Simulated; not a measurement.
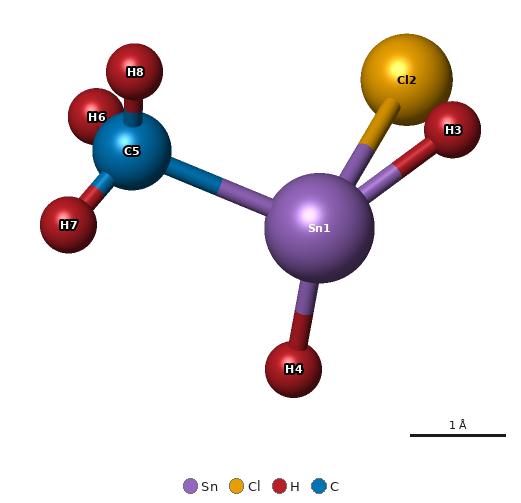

Fig. 1: The starting structure (ball-and-stick view, seen at an oblique angle; atoms are numbered from 1 in the order of the input). Sticks mark near contacts. Bond lengths as drawn: Cl–Sn 2.72 Å, C–H 1.09 Å, C–Sn 2.16 Å and H–Sn 1.73 to 1.81 Å.

## CH5ClSn: molecular dynamics (part 1 of 4)

CH5ClSn, computed with RKS BHLYP-D4/def2-SVP.

It belongs to a series of runs on one base structure; here: dynamics from the highest image of the converged band. Figures and captions count atoms from 1; the log counts them from 0 in places.

**Input file**
```yaml
crystal:
  periodic: [false, false, false]
  atoms:
    - { symbol: Sn, position_ang: [0.251804, 0.066087, -0.537792] }
    - { symbol: Cl, position_ang: [1.313073, -0.228861, 1.944766] }
    - { symbol: H, position_ang: [1.821269, 0.080446, 0.364693] }
    - { symbol: H, position_ang: [-0.884093, 1.336755, -0.258839] }
    - { symbol: C, position_ang: [-0.956487, -1.716167, -0.713497] }
    - { symbol: H, position_ang: [-1.323044, -1.970803, 0.284091] }
    - { symbol: H, position_ang: [-1.811457, -1.522694, -1.364796] }
    - { symbol: H, position_ang: [-0.373365, -2.550265, -1.105127] }
basis:
  gaussian: { orbitals: def2-SVP }
hamiltonian:
  xc: { name: BHLYP }
  dispersion: d4
md:
  timestep: 0.5
  n_steps: 200
  ensemble: nve
  temperature: 300.0
  initial_velocities: maxwell_boltzmann
  seed: 5495
```

Launch command:
```bash
dft run input.yaml --threads 1 --pin off --max-ram 2048MiB --backend cpu --events-out ev --progress --plain --runs-dir out
```

**The program's output**
```
Engine: dft, aarch64-unknown-linux-gnu
Functional definition: BHLYP
  parameter a = 0.5
  exchange = (1 - a)*b88_x + a*exact_x
  correlation = lyp_c
981 factors; integrals over basis functions are off by at most 2.9e-4 eV
mean field evaluation 1: about -19460.0660 eV, gradient 3.6e1 eV
mean field evaluation 2: about -19460.0867 eV, gradient 3.5e1 eV
mean field evaluation 4: about -19463.5878 eV, gradient 6.8e-1 eV
mean field evaluation 8: about -19463.6295 eV, gradient 7.3e-2 eV
mean field evaluation 16: about -19463.6295 eV, gradient 1.6e-5 eV
mean field -19463.62952609 eV, -715.2751921619 hartree, gradient 1.6e-5 eV, S^2 0.000000; 0 other end points of the search recorded, 0 dependent functions left out
the calculation of the forces begins
reference -19463.62969254 eV, -715.2751982787 hartree; 25, 25 occupied and 58, 58 virtual orbitals, 981 factors
md step     0: t =     0.00 fs  T =   300.0 K  F+E_penalty+E_count = -19463.84140422 eV  E_kin = 0.232668 eV  conserved = -19463.60873623 eV  (27 SCF iters)
these checks for a lower state are left out or cut short: starts, cluster_reference, orbital_swaps, neighbouring_geometries, increment
981 factors; integrals over basis functions are off by at most 3.0e-4 eV
mean field -19463.62127197 eV, -715.2748888286 hartree, gradient 2.5e-5 eV, S^2 0.000000; 0 other end points of the search recorded, 0 dependent functions left out
the calculation of the forces begins
reference -19463.62143827 eV, -715.2748949401 hartree; 25, 25 occupied and 58, 58 virtual orbitals, 981 factors
md step     1: t =     0.50 fs  T =   289.9 K  F+E_penalty+E_count = -19463.83348459 eV  E_kin = 0.224858 eV  conserved = -19463.60862644 eV  (32 SCF iters)
[... from here on the SCF iterations and repeated set-up lines of each step are left out, up to the last step ...]
md step     2: t =     1.00 fs  T =   262.2 K  F+E_penalty+E_count = -19463.81146875 eV  E_kin = 0.203330 eV  conserved = -19463.60813872 eV  (32 SCF iters)
md step     3: t =     1.50 fs  T =   226.7 K  F+E_penalty+E_count = -19463.78324433 eV  E_kin = 0.175826 eV  conserved = -19463.60741875 eV  (32 SCF iters)
md step     4: t =     2.00 fs  T =   197.7 K  F+E_penalty+E_count = -19463.76008271 eV  E_kin = 0.153300 eV  conserved = -19463.60678292 eV  (32 SCF iters)
md step     5: t =     2.50 fs  T =   187.3 K  F+E_penalty+E_count = -19463.75178639 eV  E_kin = 0.145233 eV  conserved = -19463.60655338 eV  (32 SCF iters)
md step     6: t =     3.00 fs  T =   199.9 K  F+E_penalty+E_count = -19463.76187833 eV  E_kin = 0.155048 eV  conserved = -19463.60683083 eV  (32 SCF iters)
md step     7: t =     3.50 fs  T =   230.4 K  F+E_penalty+E_count = -19463.78611386 eV  E_kin = 0.178696 eV  conserved = -19463.60741801 eV  (33 SCF iters)
md step     8: t =     4.00 fs  T =   267.4 K  F+E_penalty+E_count = -19463.81538534 eV  E_kin = 0.207407 eV  conserved = -19463.60797829 eV  (33 SCF iters)
md step     9: t =     4.50 fs  T =   299.8 K  F+E_penalty+E_count = -19463.84078267 eV  E_kin = 0.232523 eV  conserved = -19463.60826014 eV  (32 SCF iters)
md step    10: t =     5.00 fs  T =   321.5 K  F+E_penalty+E_count = -19463.85753694 eV  E_kin = 0.249338 eV  conserved = -19463.60819881 eV  (32 SCF iters)
md step    11: t =     5.50 fs  T =   333.1 K  F+E_penalty+E_count = -19463.86622000 eV  E_kin = 0.258342 eV  conserved = -19463.60787751 eV  (31 SCF iters, 3 dispersion substeps)
md step    12: t =     6.00 fs  T =   340.6 K  F+E_penalty+E_count = -19463.87159353 eV  E_kin = 0.264140 eV  conserved = -19463.60745347 eV  (32 SCF iters, 3 dispersion substeps)
md step    13: t =     6.50 fs  T =   352.2 K  F+E_penalty+E_count = -19463.88027665 eV  E_kin = 0.273183 eV  conserved = -19463.60709356 eV  (32 SCF iters, 3 dispersion substeps)
md step    14: t =     7.00 fs  T =   375.5 K  F+E_penalty+E_count = -19463.89814844 eV  E_kin = 0.291199 eV  conserved = -19463.60694979 eV  (31 SCF iters, 3 dispersion substeps)
md step    15: t =     7.50 fs  T =   413.7 K  F+E_penalty+E_count = -19463.92798830 eV  E_kin = 0.320850 eV  conserved = -19463.60713870 eV  (32 SCF iters, 3 dispersion substeps)
md step    16: t =     8.00 fs  T =   464.2 K  F+E_penalty+E_count = -19463.96772555 eV  E_kin = 0.360016 eV  conserved = -19463.60771001 eV  (32 SCF iters, 3 dispersion substeps)
md step    17: t =     8.50 fs  T =   517.3 K  F+E_penalty+E_count = -19464.00979242 eV  E_kin = 0.401192 eV  conserved = -19463.60860062 eV  (28 SCF iters, 3 dispersion substeps)
md step    18: t =     9.00 fs  T =   557.9 K  F+E_penalty+E_count = -19464.04226622 eV  E_kin = 0.432686 eV  conserved = -19463.60958027 eV  (32 SCF iters, 3 dispersion substeps)
md step    19: t =     9.50 fs  T =   570.3 K  F+E_penalty+E_count = -19464.05251206 eV  E_kin = 0.442276 eV  conserved = -19463.61023634 eV  (31 SCF iters, 3 dispersion substeps)
md step    20: t =    10.00 fs  T =   545.8 K  F+E_penalty+E_count = -19464.03335980 eV  E_kin = 0.423268 eV  conserved = -19463.61009198 eV  (31 SCF iters, 3 dispersion substeps)
md step    21: t =    10.50 fs  T =   491.1 K  F+E_penalty+E_count = -19463.98982110 eV  E_kin = 0.380884 eV  conserved = -19463.60893734 eV  (31 SCF iters, 3 dispersion substeps)
md step    22: t =    11.00 fs  T =   431.0 K  F+E_penalty+E_count = -19463.94148121 eV  E_kin = 0.334277 eV  conserved = -19463.60720455 eV  (31 SCF iters, 3 dispersion substeps)
md step    23: t =    11.50 fs  T =   399.3 K  F+E_penalty+E_count = -19463.91556202 eV  E_kin = 0.309664 eV  conserved = -19463.60589796 eV  (30 SCF iters, 3 dispersion substeps)
md step    24: t =    12.00 fs  T =   420.8 K  F+E_penalty+E_count = -19463.93219084 eV  E_kin = 0.326337 eV  conserved = -19463.60585424 eV  (31 SCF iters, 3 dispersion substeps)
md step    25: t =    12.50 fs  T =   496.8 K  F+E_penalty+E_count = -19463.99233478 eV  E_kin = 0.385294 eV  conserved = -19463.60704046 eV  (31 SCF iters, 3 dispersion substeps)
md step    26: t =    13.00 fs  T =   605.2 K  F+E_penalty+E_count = -19464.07804659 eV  E_kin = 0.469335 eV  conserved = -19463.60871194 eV  (31 SCF iters, 3 dispersion substeps)
md step    27: t =    13.50 fs  T =   713.1 K  F+E_penalty+E_count = -19464.16312372 eV  E_kin = 0.553025 eV  conserved = -19463.61009895 eV  (30 SCF iters, 3 dispersion substeps)
md step    28: t =    14.00 fs  T =   791.7 K  F+E_penalty+E_count = -19464.22477919 eV  E_kin = 0.613972 eV  conserved = -19463.61080672 eV  (30 SCF iters, 3 dispersion substeps)
md step    29: t =    14.50 fs  T =   824.5 K  F+E_penalty+E_count = -19464.25021303 eV  E_kin = 0.639420 eV  conserved = -19463.61079329 eV  (31 SCF iters, 3 dispersion substeps)
md step    30: t =    15.00 fs  T =   809.3 K  F+E_penalty+E_count = -19464.23785248 eV  E_kin = 0.627638 eV  conserved = -19463.61021432 eV  (32 SCF iters, 3 dispersion substeps)
md step    31: t =    15.50 fs  T =   755.6 K  F+E_penalty+E_count = -19464.19533797 eV  E_kin = 0.586041 eV  conserved = -19463.60929652 eV  (32 SCF iters, 3 dispersion substeps)
md step    32: t =    16.00 fs  T =   680.7 K  F+E_penalty+E_count = -19464.13615443 eV  E_kin = 0.527894 eV  conserved = -19463.60826083 eV  (31 SCF iters, 3 dispersion substeps)
md step    33: t =    16.50 fs  T =   604.5 K  F+E_penalty+E_count = -19464.07613666 eV  E_kin = 0.468847 eV  conserved = -19463.60729016 eV  (32 SCF iters, 3 dispersion substeps)
md step    34: t =    17.00 fs  T =   546.6 K  F+E_penalty+E_count = -19464.03045141 eV  E_kin = 0.423928 eV  conserved = -19463.60652364 eV  (31 SCF iters, 3 dispersion substeps)
md step    35: t =    17.50 fs  T =   522.4 K  F+E_penalty+E_count = -19464.01122486 eV  E_kin = 0.405161 eV  conserved = -19463.60606348 eV  (25 SCF iters, 3 dispersion substeps)
md step    36: t =    18.00 fs  T =   541.3 K  F+E_penalty+E_count = -19464.02579449 eV  E_kin = 0.419818 eV  conserved = -19463.60597661 eV  (27 SCF iters, 3 dispersion substeps)
md step    37: t =    18.50 fs  T =   605.1 K  F+E_penalty+E_count = -19464.07557071 eV  E_kin = 0.469272 eV  conserved = -19463.60629866 eV  (30 SCF iters, 3 dispersion substeps)
md step    38: t =    19.00 fs  T =   707.2 K  F+E_penalty+E_count = -19464.15548124 eV  E_kin = 0.548447 eV  conserved = -19463.60703422 eV  (30 SCF iters, 3 dispersion substeps)
md step    39: t =    19.50 fs  T =   832.7 K  F+E_penalty+E_count = -19464.25398900 eV  E_kin = 0.645837 eV  conserved = -19463.60815214 eV  (30 SCF iters, 3 dispersion substeps)
md step    40: t =    20.00 fs  T =   959.6 K  F+E_penalty+E_count = -19464.35379991 eV  E_kin = 0.744249 eV  conserved = -19463.60955094 eV  (30 SCF iters, 3 dispersion substeps)
md step    41: t =    20.50 fs  T =  1060.9 K  F+E_penalty+E_count = -19464.43377513 eV  E_kin = 0.822786 eV  conserved = -19463.61098946 eV  (30 SCF iters, 3 dispersion substeps)
md step    42: t =    21.00 fs  T =  1110.2 K  F+E_penalty+E_count = -19464.47303172 eV  E_kin = 0.861022 eV  conserved = -19463.61200948 eV  (30 SCF iters, 3 dispersion substeps)
md step    43: t =    21.50 fs  T =  1091.1 K  F+E_penalty+E_count = -19464.45816599 eV  E_kin = 0.846203 eV  conserved = -19463.61196323 eV  (30 SCF iters, 3 dispersion substeps)
md step    44: t =    22.00 fs  T =  1008.8 K  F+E_penalty+E_count = -19464.39275056 eV  E_kin = 0.782407 eV  conserved = -19463.61034346 eV  (30 SCF iters, 3 dispersion substeps)
md step    45: t =    22.50 fs  T =   897.9 K  F+E_penalty+E_count = -19464.30385773 eV  E_kin = 0.696407 eV  conserved = -19463.60745049 eV  (30 SCF iters, 3 dispersion substeps)
md step    46: t =    23.00 fs  T =   814.1 K  F+E_penalty+E_count = -19464.23619022 eV  E_kin = 0.631382 eV  conserved = -19463.60480801 eV  (30 SCF iters, 3 dispersion substeps)
md step    47: t =    23.50 fs  T =   805.7 K  F+E_penalty+E_count = -19464.22917601 eV  E_kin = 0.624876 eV  conserved = -19463.60429966 eV  (30 SCF iters, 3 dispersion substeps)
md step    48: t =    24.00 fs  T =   881.7 K  F+E_penalty+E_count = -19464.29019862 eV  E_kin = 0.683836 eV  conserved = -19463.60636299 eV  (30 SCF iters, 3 dispersion substeps)
md step    49: t =    24.50 fs  T =  1004.6 K  F+E_penalty+E_count = -19464.38858587 eV  E_kin = 0.779098 eV  conserved = -19463.60948751 eV  (30 SCF iters, 3 dispersion substeps)
md step    50: t =    25.00 fs  T =  1115.6 K  F+E_penalty+E_count = -19464.47694459 eV  E_kin = 0.865183 eV  conserved = -19463.61176197 eV  (30 SCF iters, 3 dispersion substeps)
md step    51: t =    25.50 fs  T =  1169.1 K  F+E_penalty+E_count = -19464.51905946 eV  E_kin = 0.906697 eV  conserved = -19463.61236261 eV  (30 SCF iters, 3 dispersion substeps)
md step    52: t =    26.00 fs  T =  1149.7 K  F+E_penalty+E_count = -19464.50321899 eV  E_kin = 0.891638 eV  conserved = -19463.61158147 eV  (30 SCF iters, 3 dispersion substeps)
md step    53: t =    26.50 fs  T =  1068.9 K  F+E_penalty+E_count = -19464.43915206 eV  E_kin = 0.829033 eV  conserved = -19463.61011950 eV  (31 SCF iters, 3 dispersion substeps)
md step    54: t =    27.00 fs  T =   953.5 K  F+E_penalty+E_count = -19464.34803476 eV  E_kin = 0.739461 eV  conserved = -19463.60857416 eV  (26 SCF iters, 3 dispersion substeps)
md step    55: t =    27.50 fs  T =   832.9 K  F+E_penalty+E_count = -19464.25328598 eV  E_kin = 0.645984 eV  conserved = -19463.60730149 eV  (30 SCF iters, 3 dispersion substeps)
md step    56: t =    28.00 fs  T =   732.7 K  F+E_penalty+E_count = -19464.17472264 eV  E_kin = 0.568267 eV  conserved = -19463.60645528 eV  (30 SCF iters, 3 dispersion substeps)
md step    57: t =    28.50 fs  T =   670.2 K  F+E_penalty+E_count = -19464.12580275 eV  E_kin = 0.519744 eV  conserved = -19463.60605907 eV  (30 SCF iters, 3 dispersion substeps)
md step    58: t =    29.00 fs  T =   653.6 K  F+E_penalty+E_count = -19464.11297736 eV  E_kin = 0.506910 eV  conserved = -19463.60606750 eV  (25 SCF iters, 3 dispersion substeps)
md step    59: t =    29.50 fs  T =   683.1 K  F+E_penalty+E_count = -19464.13622626 eV  E_kin = 0.529810 eV  conserved = -19463.60641577 eV  (25 SCF iters, 3 dispersion substeps)
md step    60: t =    30.00 fs  T =   751.7 K  F+E_penalty+E_count = -19464.19003036 eV  E_kin = 0.582983 eV  conserved = -19463.60704768 eV  (31 SCF iters, 3 dispersion substeps)
md step    61: t =    30.50 fs  T =   846.4 K  F+E_penalty+E_count = -19464.26432319 eV  E_kin = 0.656404 eV  conserved = -19463.60791904 eV  (30 SCF iters, 3 dispersion substeps)
md step    62: t =    31.00 fs  T =   949.5 K  F+E_penalty+E_count = -19464.34536128 eV  E_kin = 0.736388 eV  conserved = -19463.60897318 eV  (30 SCF iters, 3 dispersion substeps)
md step    63: t =    31.50 fs  T =  1040.3 K  F+E_penalty+E_count = -19464.41687297 eV  E_kin = 0.806777 eV  conserved = -19463.61009549 eV  (30 SCF iters, 3 dispersion substeps)
md step    64: t =    32.00 fs  T =  1097.4 K  F+E_penalty+E_count = -19464.46212676 eV  E_kin = 0.851063 eV  conserved = -19463.61106422 eV  (31 SCF iters, 3 dispersion substeps)
md step    65: t =    32.50 fs  T =  1103.8 K  F+E_penalty+E_count = -19464.46758368 eV  E_kin = 0.856060 eV  conserved = -19463.61152325 eV  (31 SCF iters, 3 dispersion substeps)
md step    66: t =    33.00 fs  T =  1053.9 K  F+E_penalty+E_count = -19464.42838970 eV  E_kin = 0.817353 eV  conserved = -19463.61103627 eV  (31 SCF iters, 3 dispersion substeps)
md step    67: t =    33.50 fs  T =   960.9 K  F+E_penalty+E_count = -19464.35459717 eV  E_kin = 0.745249 eV  conserved = -19463.60934811 eV  (31 SCF iters, 3 dispersion substeps)
md step    68: t =    34.00 fs  T =   860.1 K  F+E_penalty+E_count = -19464.27395627 eV  E_kin = 0.667062 eV  conserved = -19463.60689427 eV  (30 SCF iters, 3 dispersion substeps)
md step    69: t =    34.50 fs  T =   798.3 K  F+E_penalty+E_count = -19464.22420477 eV  E_kin = 0.619147 eV  conserved = -19463.60505804 eV  (30 SCF iters, 3 dispersion substeps)
md step    70: t =    35.00 fs  T =   808.6 K  F+E_penalty+E_count = -19464.23243290 eV  E_kin = 0.627135 eV  conserved = -19463.60529759 eV  (30 SCF iters, 3 dispersion substeps)
md step    71: t =    35.50 fs  T =   885.8 K  F+E_penalty+E_count = -19464.29461708 eV  E_kin = 0.687021 eV  conserved = -19463.60759577 eV  (30 SCF iters, 3 dispersion substeps)
md step    72: t =    36.00 fs  T =   987.5 K  F+E_penalty+E_count = -19464.37618210 eV  E_kin = 0.765859 eV  conserved = -19463.61032352 eV  (26 SCF iters, 3 dispersion substeps)
md step    73: t =    36.50 fs  T =  1061.6 K  F+E_penalty+E_count = -19464.43515979 eV  E_kin = 0.823310 eV  conserved = -19463.61185007 eV  (31 SCF iters, 3 dispersion substeps)
md step    74: t =    37.00 fs  T =  1075.9 K  F+E_penalty+E_count = -19464.44620778 eV  E_kin = 0.834457 eV  conserved = -19463.61175105 eV  (31 SCF iters, 3 dispersion substeps)
md step    75: t =    37.50 fs  T =  1028.3 K  F+E_penalty+E_count = -19464.40808613 eV  E_kin = 0.797507 eV  conserved = -19463.61057907 eV  (31 SCF iters, 3 dispersion substeps)
md step    76: t =    38.00 fs  T =   937.9 K  F+E_penalty+E_count = -19464.33652790 eV  E_kin = 0.727428 eV  conserved = -19463.60909948 eV  (31 SCF iters, 3 dispersion substeps)
md step    77: t =    38.50 fs  T =   831.9 K  F+E_penalty+E_count = -19464.25305500 eV  E_kin = 0.645222 eV  conserved = -19463.60783349 eV  (32 SCF iters, 3 dispersion substeps)
md step    78: t =    39.00 fs  T =   734.7 K  F+E_penalty+E_count = -19464.17680591 eV  E_kin = 0.569815 eV  conserved = -19463.60699102 eV  (32 SCF iters, 3 dispersion substeps)
md step    79: t =    39.50 fs  T =   663.1 K  F+E_penalty+E_count = -19464.12088604 eV  E_kin = 0.514311 eV  conserved = -19463.60657471 eV  (32 SCF iters, 3 dispersion substeps)
md step    80: t =    40.00 fs  T =   625.9 K  F+E_penalty+E_count = -19464.09193361 eV  E_kin = 0.485427 eV  conserved = -19463.60650686 eV  (33 SCF iters, 3 dispersion substeps)
md step    81: t =    40.50 fs  T =   624.6 K  F+E_penalty+E_count = -19464.09110774 eV  E_kin = 0.484404 eV  conserved = -19463.60670389 eV  (26 SCF iters, 3 dispersion substeps)
md step    82: t =    41.00 fs  T =   655.3 K  F+E_penalty+E_count = -19464.11532720 eV  E_kin = 0.508226 eV  conserved = -19463.60710092 eV  (26 SCF iters, 3 dispersion substeps)
md step    83: t =    41.50 fs  T =   710.0 K  F+E_penalty+E_count = -19464.15833254 eV  E_kin = 0.550686 eV  conserved = -19463.60764635 eV  (32 SCF iters, 3 dispersion substeps)
md step    84: t =    42.00 fs  T =   777.9 K  F+E_penalty+E_count = -19464.21159710 eV  E_kin = 0.603302 eV  conserved = -19463.60829481 eV  (33 SCF iters, 3 dispersion substeps)
md step    85: t =    42.50 fs  T =   846.0 K  F+E_penalty+E_count = -19464.26515498 eV  E_kin = 0.656141 eV  conserved = -19463.60901349 eV  (32 SCF iters, 3 dispersion substeps)
md step    86: t =    43.00 fs  T =   900.6 K  F+E_penalty+E_count = -19464.30826044 eV  E_kin = 0.698476 eV  conserved = -19463.60978478 eV  (32 SCF iters, 3 dispersion substeps)
md step    87: t =    43.50 fs  T =   927.6 K  F+E_penalty+E_count = -19464.32992385 eV  E_kin = 0.719380 eV  conserved = -19463.61054374 eV  (32 SCF iters, 3 dispersion substeps)
md step    88: t =    44.00 fs  T =   914.5 K  F+E_penalty+E_count = -19464.32026545 eV  E_kin = 0.709230 eV  conserved = -19463.61103584 eV  (32 SCF iters, 3 dispersion substeps)
md step    89: t =    44.50 fs  T =   856.0 K  F+E_penalty+E_count = -19464.27461296 eV  E_kin = 0.663866 eV  conserved = -19463.61074653 eV  (26 SCF iters, 3 dispersion substeps)
md step    90: t =    45.00 fs  T =   762.8 K  F+E_penalty+E_count = -19464.20081921 eV  E_kin = 0.591571 eV  conserved = -19463.60924834 eV  (32 SCF iters, 3 dispersion substeps)
md step    91: t =    45.50 fs  T =   667.0 K  F+E_penalty+E_count = -19464.12428385 eV  E_kin = 0.517303 eV  conserved = -19463.60698078 eV  (32 SCF iters, 3 dispersion substeps)
md step    92: t =    46.00 fs  T =   612.0 K  F+E_penalty+E_count = -19464.08008990 eV  E_kin = 0.474607 eV  conserved = -19463.60548317 eV  (32 SCF iters, 3 dispersion substeps)
md step    93: t =    46.50 fs  T =   624.5 K  F+E_penalty+E_count = -19464.09044751 eV  E_kin = 0.484370 eV  conserved = -19463.60607782 eV  (32 SCF iters, 3 dispersion substeps)
md step    94: t =    47.00 fs  T =   693.6 K  F+E_penalty+E_count = -19464.14622240 eV  E_kin = 0.537910 eV  conserved = -19463.60831228 eV  (32 SCF iters, 3 dispersion substeps)
md step    95: t =    47.50 fs  T =   777.3 K  F+E_penalty+E_count = -19464.21332122 eV  E_kin = 0.602860 eV  conserved = -19463.61046123 eV  (32 SCF iters, 3 dispersion substeps)
md step    96: t =    48.00 fs  T =   832.9 K  F+E_penalty+E_count = -19464.25731094 eV  E_kin = 0.645994 eV  conserved = -19463.61131661 eV  (32 SCF iters, 3 dispersion substeps)
md step    97: t =    48.50 fs  T =   839.4 K  F+E_penalty+E_count = -19464.26189170 eV  E_kin = 0.651005 eV  conserved = -19463.61088684 eV  (32 SCF iters, 3 dispersion substeps)
md step    98: t =    49.00 fs  T =   800.0 K  F+E_penalty+E_count = -19464.23026565 eV  E_kin = 0.620455 eV  conserved = -19463.60981025 eV  (32 SCF iters, 3 dispersion substeps)
md step    99: t =    49.50 fs  T =   732.2 K  F+E_penalty+E_count = -19464.17651438 eV  E_kin = 0.567843 eV  conserved = -19463.60867118 eV  (32 SCF iters, 3 dispersion substeps)
md step   100: t =    50.00 fs  T =   656.4 K  F+E_penalty+E_count = -19464.11683371 eV  E_kin = 0.509064 eV  conserved = -19463.60776949 eV  (32 SCF iters, 3 dispersion substeps)
```

The BHLYP-D4/def2-SVP dynamics run behind this (8 atoms in its input) took 12 min of wall time on one thread of Arm Neoverse V1, with a peak memory of 0.17 GiB. The host was shared, and the program was a development build.
